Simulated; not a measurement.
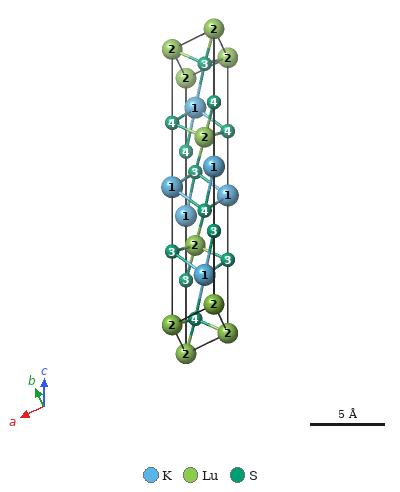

Figure 1. The structure as given in the input (ball-and-stick view of the cell 3 times as large as that of the calculation, set on its symmetry axes, seen at an oblique angle; atoms are numbered from 1 in the order of the input). Near neighbours in the crystal (not all of them lie inside the picture): K has 6 S at 3.16 Å; Lu has 6 S at 2.71 Å; S has 3 K at 3.16 Å and 3 Lu at 2.71 Å.

# Density-of-states calculation, with input and output: KLuS2

The run: density-of-states calculation of KLuS2 (4 atoms in the cell). Method and program: DFT PBE, scalar-relativistic, plane waves, PAW, no spin polarisation.

It belongs to a series of runs on one base structure; here: no spin, no U: the state that is screened. Figures and captions count atoms from 1; the log counts them from 0 in places.

Input
```yaml
crystal:
  lattice:
    - [1.9752001076, 1.1403823138, 7.2851743492]
    - [-1.9752001076, 1.1403823138, 7.2851743492]
    - [0.0, -2.2807646277, 7.2851743492]
  atoms:
    - { symbol: K, position: [0.5, 0.5, 0.5] }
    - { symbol: Lu, position: [0.0, 0.0, 0.0] }
    - { symbol: S, position: [0.2664824157, 0.2664824157, 0.2664824157] }
    - { symbol: S, position: [0.7335175843, 0.7335175843, 0.7335175843] }
basis:
  ecutwfc: 420
  ecutrho_ratio: 4
kpoints:
  mp_grid: { grid: [4, 4, 4] }
hamiltonian:
  xc: pbe
scf:
  occupations: { method: gaussian, width: 0.05 }
  n_extra_bands: 21
output:
  forces: true
  stress: true
  eigenvalues: true
  populations: true
  hubbard: { sites: [{ species: Lu, l: f }] }
  dos: { projected: true, de: 0.02 }
  write_density: true
  write_potential: true
  elf: true
  volumetric_format: npy
```

Launch command:
```bash
dft run input.yaml --threads 4 --pin off --max-ram 6144MiB --backend cpu --events-out ev --progress --plain --runs-dir out
```

What the program printed
```
basis.fft_grid_basis auto: the FFT boxes are laid along the combinations [[1, -1, 0], [0, 1, 0], [0, -1, 1]] of the cell's own vectors, 3.950, 7.634 and 3.950 Å long. The dense box has 27×54×27 points. Along the cell's own vectors, as sized, it would have 54×54×54, 4.00 times as many. Of the 12 symmetry operations that the crystal satisfies within crystal.symmetry.tolerance (time reversal apart; of a slab, those that keep its plane) the dense box along the cell's own vectors carries 12, and the one as laid loses 8 of those. basis.fft_grid_basis: typed keeps the cell's own vectors: state it where this run's energies or levels are differenced outside the engine with another run's, or held beside a run that keeps those vectors. Those combinations have planes normal to reciprocal vector 3, as the cell's own vectors have. Each planar average written beside output.write_density, output.write_potential has a row for each plane of the box: 27. The volumetric files lie along those combinations, not along the cell's own vectors: a cube or XSF file states them, and fields.json those of NumPy files.
Lu: projections on atomic orbitals take those of the free atom [Kr 4d10] 4f14 5s2 5p6 5d1 6s2, of charge +0.00 (hamiltonian.pseudopotentials.projection_atoms); the dataset's partial waves leave at most 5.1e-5 of an orbital's norm unspanned inside its sphere
scf.n_extra_bands = 21 over 23 filled bands (N_el = 46.0): the run solves 44 bands
Engine: dft, aarch64-unknown-linux-gnu
Pseudopotentials: kind: paw
Pseudopotential: K, paw, valence charge 9, recommended cutoff 420 eV (normal), K.paw
Pseudopotential: Lu, paw, valence charge 25, recommended cutoff 420 eV (normal), Lu.paw
Pseudopotential: S, paw, valence charge 6, recommended cutoff 420 eV (normal), S.paw
Functional definition: PBE
  parameter kappa = 0.804
  parameter beta = 0.06672455060314922
  exchange = pbe_x(kappa = kappa, mu = beta*pi^2/3)
  correlation = pbe_c(beta = beta)
Crystal: 4 atoms, lattice volume = 98.458 Å³
Basis set: ecut = 420 eV, 1975 PW (Γ), FFT grids on a1−a2, a2, −a2+a3, exchange–correlation on 54×108×54 points (8 copies of the dense FFT grid, shifted against one another)
Bands: 44, of which v1, the nominal top of the filled ones, is band 23 counted from 1 (22 counted from 0)
Symmetry: 12 space group operations
Space group: R-3m (ITA 166), of the structure as read, at distance tolerance 4.6e-5 Å
k-points: 13 of 64
Non-local potential: K, projectors of the file, l = 0: 3, l = 1: 2, l = 2: 2
Non-local potential: Lu, projectors of the file, l = 0: 3, l = 1: 2, l = 2: 2, l = 3: 3
Non-local potential: S, projectors of the file, l = 0: 2, l = 1: 2, l = 2: 2
PAW form: soft (Blöchl's): semilocal exchange-correlation on the pseudo side does not see the compensation charge
PAW one-centre angular grid: K, 110 points (default); XC on 64 Gauss nodes
PAW one-centre angular grid: Lu, 590 points (default); XC on 64 Gauss nodes
PAW one-centre angular grid: S, 110 points (default); XC on 64 Gauss nodes
Initial density: superposition of atomic densities (neutral atoms: chi_scale 0, normalization atom), corrected by the library's trained network
Initial wavefunctions: pseudopotential atomic-orbital guess
Functional: x = pbe(κ = 0.804, μ = 0.2195149727645171), c = pbe(β = 0.06672455060314922)
SCF iter   1: F=—  HF=-18081.740208 eV  |F-HF|=—  |Δ(HF+E_count)|=         —  Δρ=5.12e-4  dr2=1.33e-4  ethr=1.77e-3  ⟨swp⟩=6.6  Hψ=3133  notcnv=0  defer=113
preconditioner: auto → Resta (q_TF=auto, 2.403 Å⁻¹)  ε∞=3.5  [insulator: Δε(μ)=2.288 eV  Ē_g=14.340 eV  σ=0.050 eV  W_gap=1.00  n_scr=28 (ndim 8)  ℏωp=22.5 eV  f_vac=0.062  D(μ)=0.00/eV (n_scr^D=0)  ε∞_Penn≈3.5]
SCF iter   2: F=—  HF=-18081.738547 eV  |F-HF|=—  |Δ(HF+E_count)|=   1.66e-3  Δρ=2.73e-4  dr2=4.88e-5  ethr=2.89e-7  ⟨swp⟩=3.9  Hψ=1595  notcnv=0  defer=147
SCF iter   3: F=—  HF=-18081.738605 eV  |F-HF|=—  |Δ(HF+E_count)|=   5.83e-5  Δρ=1.76e-4  dr2=1.88e-5  ethr=1.06e-7  ⟨swp⟩=2.5  Hψ=700  notcnv=0  defer=147
SCF iter   4: F=—  HF=-18081.738630 eV  |F-HF|=—  |Δ(HF+E_count)|=   2.43e-5  Δρ=7.02e-5  dr2=3.84e-6  ethr=4.09e-8  ⟨swp⟩=2.1  Hψ=685  notcnv=0  defer=147
SCF iter   5: F=—  HF=-18081.738636 eV  |F-HF|=—  |Δ(HF+E_count)|=   6.61e-6  Δρ=3.10e-5  dr2=8.12e-7  ethr=8.34e-9  ⟨swp⟩=2.0  Hψ=665  notcnv=0  defer=147
SCF iter   6: F=-18081.738638 eV  HF=-18081.738638 eV  |F-HF|=9.45e-8  |Δ(HF+E_count)|=   1.62e-6  Δρ=9.25e-6  dr2=4.75e-8  ethr=2.17e-10  ⟨swp⟩=17.3  Hψ=5948  notcnv=0
SCF 1 converged in 6 iterations: F = -18081.738638 eV  dr2 = 4.75e-8
  greatest PAW one-centre occupation: 0.998 electrons in one spin orbital (limit 2), on the Lu atom at site 1 (counted from 0), in its partial waves of l = 0
```

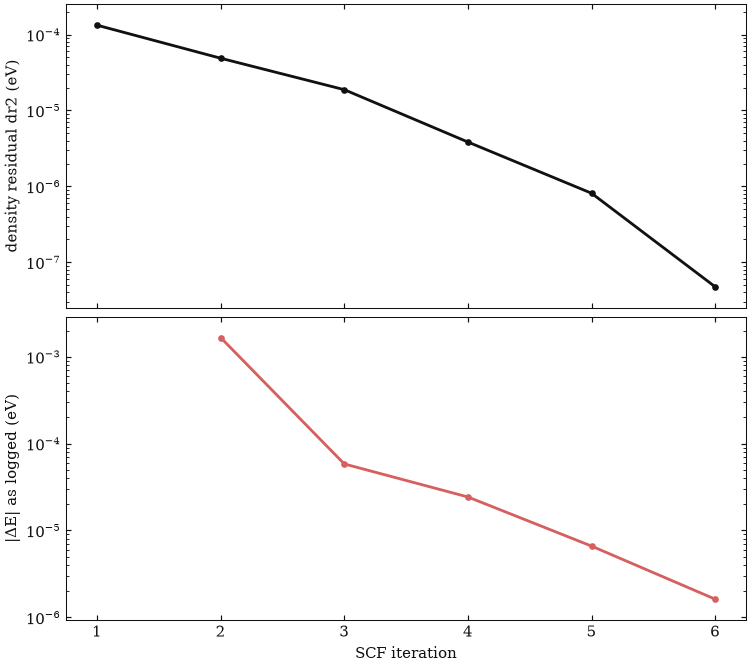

Figure 2. Convergence of the self-consistent field: density residual dr2 and size of the energy change against the SCF iteration. The residual falls at every step.

```
SCF converged after 6 iterations
Free energy (F): -18081.738638 eV
Harris-Foulkes:  -18081.738638 eV  (|F-HF|=9.45e-8)
Internal energy: -18081.738638 eV  (E = F + TS)
E sigma→0 (E₀):  -18081.738638 eV
Fermi energy:    8.205970 eV
--- Per-component energies (eV) ---
  E_band       = -190.000819
  E_kinetic    = 888.795604
  E_local      = -9550.132186  (includes V_loc(G=0)·N_el)
  E_nonlocal   = 645.038065
  E_hartree    = 4056.294345
  E_xc         = -550.402869
  E_vxc        = -601.741603  (∫ρ·V_xc dr)
  E_paw        = -9356.017670  (= ΣΔE_a)
  E_vpaw       = 315.457843  (= ΣTr[D̂ρ^β])
  E_aug_tail   = 0.000033  (compensation charges beyond the density's cutoff)
  E_ewald      = -4215.313960
  E_smearing   = -0.000000  (= −TS)
  E_closure    = 0.000000  (closes the sum)
  Σ components = -18081.738638   (vs F -18081.738638, Δ=0.00e0)
--- Forces (eV/Å), atoms counted from 1 ---
  atom   1  K      0.00000000     0.00000000     0.00000000
  atom   2  Lu     0.00000000     0.00000000    -0.00000000
  atom   3  S      0.00000000    -0.00000000     0.00935457
  atom   4  S      0.00000000     0.00000000    -0.00935457
  max |Σ_I F_I| component: 0.00e0 eV/Å
--- Stress (GPa, compression-positive) ---
        1.066300       0.000000       0.000000
        0.000000       1.066300       0.000000
        0.000000       0.000000       0.955277
  P = ⅓ Tr σ = 1.0293 GPa (10.293 kbar)
--- Band table (eV; the first three rows and the last of 13) ---
  k-point 0: bands = ["-47.9371", "-22.0194", "-18.6817", "-18.5698", "-18.5698", "-5.7283", "-5.4434", "-5.4434", "-4.7144", "-3.4940", "3.2911", "3.2911", "3.3055", "3.3306", "3.3494", "3.3494", "3.3810", "3.7158", "5.3477", "5.3477", "6.7384", "7.0609", "7.0609", "10.6842", "10.7849", "10.7849", "10.8237", "12.6349", "12.7952", "12.7952", "13.9363", "15.1342", "15.1342", "16.2316", "16.2316", "17.0165", "17.0165", "17.1656", "17.7591", "20.0285", "20.0285", "21.0387", "21.6333", "21.7577"]
  k-point 1: bands = ["-47.9356", "-22.0056", "-18.6683", "-18.6346", "-18.5840", "-5.6704", "-5.6168", "-5.4779", "-4.2365", "-3.6344", "3.2852", "3.3073", "3.3128", "3.3309", "3.3388", "3.3479", "3.3567", "4.2359", "4.8022", "5.3137", "5.5070", "6.4729", "6.6063", "10.1816", "11.6018", "11.8311", "12.1560", "12.8940", "13.1450", "13.2021", "14.2962", "15.1581", "15.5146", "15.7437", "16.2042", "16.7875", "17.7082", "18.3668", "18.9180", "19.4412", "19.7410", "20.0358", "20.5187", "21.4004"]
  k-point 2: bands = ["-47.9341", "-21.9916", "-18.6993", "-18.6537", "-18.5982", "-5.8445", "-5.5121", "-5.4952", "-3.7964", "-3.7388", "3.2954", "3.3125", "3.3354", "3.3404", "3.3550", "3.3579", "3.3620", "3.6367", "4.6243", "5.5126", "5.5641", "5.8049", "6.1352", "9.7951", "11.8935", "12.3712", "12.8180", "13.7281", "13.9549", "14.0325", "14.3284", "14.8382", "15.1726", "15.6998", "17.2099", "17.2457", "17.8253", "18.4991", "18.8695", "18.9713", "19.1864", "20.0181", "21.3111", "21.3821"]
  k-point 12: bands = ["-47.9371", "-22.0195", "-18.6814", "-18.5698", "-18.5698", "-5.8392", "-5.4434", "-5.4434", "-4.3060", "-3.8281", "3.2834", "3.2903", "3.2903", "3.3303", "3.3493", "3.3493", "3.3810", "4.1807", "5.3954", "5.3954", "5.8979", "6.9511", "6.9511", "10.8260", "10.8552", "10.8552", "11.8504", "12.5852", "13.2829", "13.4537", "13.4537", "14.4766", "14.4766", "15.0770", "15.0770", "17.5061", "18.6649", "18.6649", "18.7189", "19.7306", "19.9983", "20.1723", "20.1723", "21.7953"]
--- Löwdin populations: 4 sites ---
  site symbol       q [e]
     0      K      8.2596
     1     Lu     24.3754
     2      S      6.6161
     3      S      6.6161
  spilling = 0.002886 (of n_electrons = 46.000000)
--- Occupation matrices: 1 shell (Löwdin-built; ε = 2.00e-2, provisional) ---
  Lu1 f_4F: site group D3d (-3m)
  Lu1 f_4F -      Tr n = 6.9969  λ = 0.999 0.999 0.999 1.000 1.000 1.000 1.000  [7× z3 0.14 (T1u 0.43) Eu(0.57)]
  Tr n, λ and their labels are of the run-group-symmetrised matrices; stabiliser: 24 of 24 elements of G0×{1,Θ} (closed), max defect 4.6e-15 at τ = 4.2e-3
```

File populations.tsv
```
# site	symbol	l	j	q
# orbitals = lowdin
# n_electrons = 46.000000
# spilling = 0.002886
# projection_atom_Lu: [Kr 4d10] 4f14 5s2 5p6 5d1 6s2
0	K	0_3S	-	1.984339
0	K	0_4S	-	0.290218
0	K	1_3P	-	5.985080
1	Lu	0_5S	-	1.987943
1	Lu	0_6S	-	0.490134
1	Lu	1_5P	-	5.994469
1	Lu	2_5D	-	1.909135
1	Lu	3_4F	-	13.993739
2	S	0_3S	-	1.683836
2	S	1_3P	-	4.932249
3	S	0_3S	-	1.683836
3	S	1_3P	-	4.932249
```

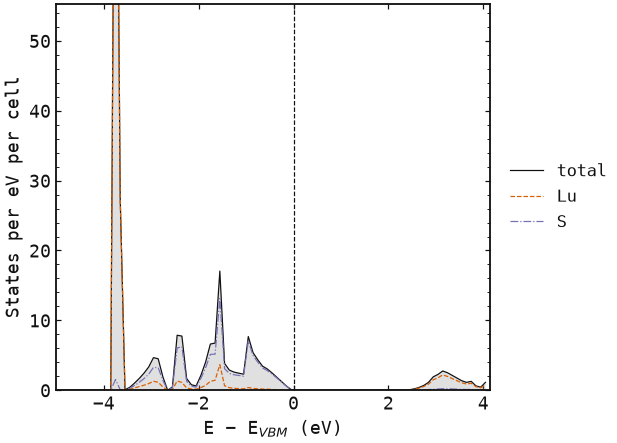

Figure 3. Density of states (projected on Löwdin-orthogonalised atomic shells), with energies from the valence-band top. There is a gap of 2.29 eV on the k-point mesh.

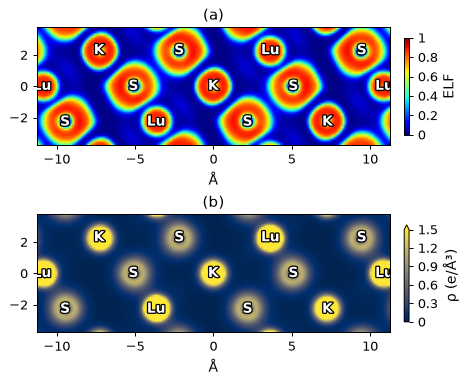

Figure 4. (a) electron localisation function; (b) valence pseudo-density on the (110) plane of the conventional cell. Lu–S (2.71 Å): ρ is about 0.32 e/Å³ halfway; the ELF is about 0.30 at the midpoint. Away from the nuclei the density in this plane falls to 0.01 e/Å³ at its lowest. The strong features right at K and Lu lie inside the PAW spheres (semicore, d or f shells) and say nothing about bonding. The fields are those of the smooth PAW valence density.

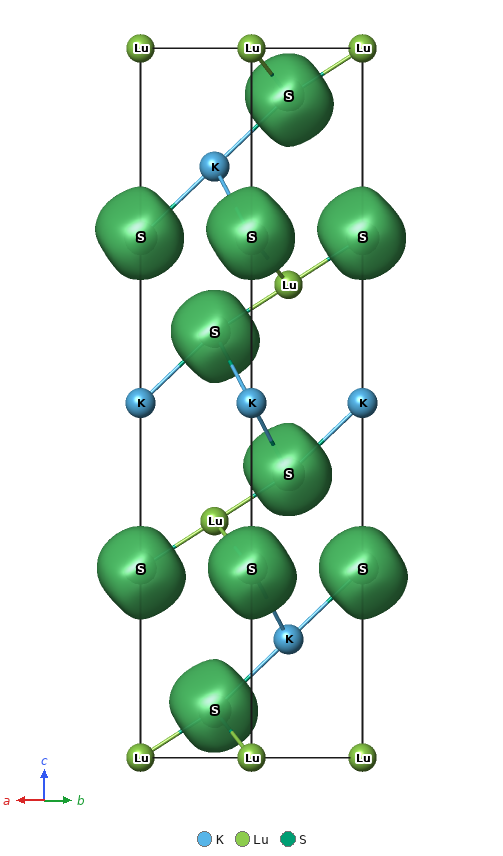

Figure 5. Isosurface of the ELF at 0.65 (green), seen along [110]. Core shells and regions of very low density are left out. Sticks mark near contacts. The outline is the cell set on symmetry axes. Values along the shortest contacts: Lu–S (2.71 Å): the ELF is about 0.30 at the midpoint.

Summary

| quantity | value |
| --- | --- |
| outcome | converged |
| space group (tolerance 0.01 Å) | R-3m (166) |
| electrons treated | 46 |
| free energy | −18081.7386 eV |
| Fermi energy | 8.206 eV |
| gap on the k-point mesh | 2.29 eV |
| pressure | 1.03 GPa |
| largest force (length of the vector) | 0.009 eV/Å |
| hardware | 4 threads of Arm Neoverse V1, 24 GiB of memory available, shared host |
| wall time | 1.5 s (CPU time 5 s) |
| peak memory | 0.42 GiB |
